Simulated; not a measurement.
The input:

```
crystal:
  lattice:
    - [3.8079979286, 0.0, 0.0]
    - [0.0, 3.8079979286, 3.8079979286]
    - [0.0, 0.0, 7.6159958572]
  atoms:
    - { symbol: Eu, position: [0.0, 0.0, 0.0], spin: 7.7 }
    - { symbol: Zn, position: [0.5, 0.5, 0.0] }
    - { symbol: Eu, position: [0.0, 0.0, 0.5], spin: -7.7 }
    - { symbol: Zn, position: [0.5, 0.5, 0.5] }
basis:
  ecutwfc: 420
  ecutrho_ratio: 4
kpoints:
  mp_grid: { grid: [8, 8, 8] }
  band_path:
    path:
      - [[0.0, 0.0, 0.0], [0.0, 0.5, 0.0], [0.5, 0.5, 0.0], [0.0, 0.0, 0.0], [0.5, 1.0, 1.0], [0.0, 0.5, 0.0]]
      - [[0.5, 1.0, 1.0], [0.5, 0.5, 0.0]]
    npoints: 6
hamiltonian:
  xc: pbe
  hubbard: { sites: [{ species: Eu, l: f, u_eff: 7.0 }] }
scf:
  occupations: { method: gaussian, width: 0.05 }
  lower_state_search: "off"
output:
  forces: true
  stress: true
  eigenvalues: true
  populations: true
  hubbard: { sites: [{ species: Eu, l: f }] }
  eigenstates:
    nscf_kmesh: { grid: [8, 8, 8] }
    top_band: c70
    exchange_couplings: { magnetic: [{ site: 0 }, { site: 2 }] }
    magnetocrystalline_anisotropy: {}
magnetization:
  spin_polarized: true
checkpoint:
  read: start.run
  write: ck
  compress: false
  write_wavefunctions: false
  write_every: 100000
```

Launched with:
```bash
dft run input.yaml --threads 4 --pin off --max-ram 9216MiB --backend cpu --events-out ev --progress --plain --runs-dir out
```

What will the band structure look like? The path is Γ–X–M–Γ–R–X|R–M.

A metal: bands cross the Fermi level along this path. At Γ the nearest levels lie 2.70 eV below and 0.51 eV above the Fermi level.

Spin-orbit coupling is left out, which matters for Eu.

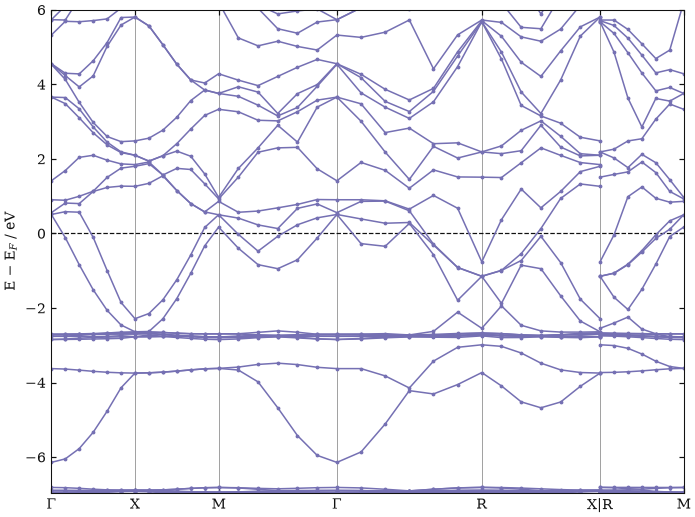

Band structure. Energies are counted from the Fermi level. The path has few k points, so lines between them are rough.

The PBE+U single point behind this (4 atoms in its input) took 9.5 min of wall time on 4 threads of Arm Neoverse V1, with a peak memory of 2.8 GiB. The host was shared, so the time is rough. The program was a development build.
